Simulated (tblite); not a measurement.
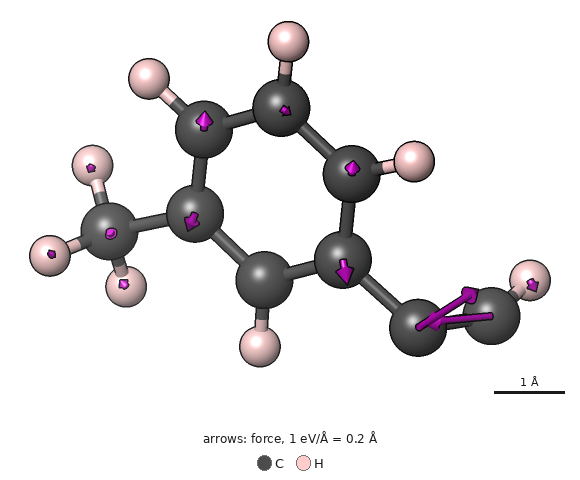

Starting geometry of C$_{9}$H$_{8}$ (charge +1, multiplicity 2) with the computed forces as purple arrows. Style: ball-and-stick. Shown from a free direction.

Theory: GFN2-xTB geometry optimisation, gas phase in tblite. 

> What follows when this structure is relaxed?

It isn't relaxed: the largest force vector, on a C atom, is 7.16 eV/Å. The final displacements have little in common with the starting forces (cosine between the two patterns 0.27). An H atom moves most after the best rigid fit: 1.63 Å. Largest moves by element: H 1.63 Å, C 0.83 Å. Near-neighbour distances that change, for instance: C–C 1.324 → 1.212 Å, C–C 1.461 → 1.397 Å, C–C 1.378 → 1.428 Å, C–C 1.399 → 1.432 Å. Bond angles that change, for instance: C–C–C 117.1° → 179.6°, C–C–H 153.3° → 179.8°, H–C–H 111.1° → 105.0°. Groups turn about C–C by about 20°. Over 75 geometry steps the energy falls by 2.020 eV. Cost: 0.45 s on 1 thread of Arm Neoverse V2, with other jobs on the host.
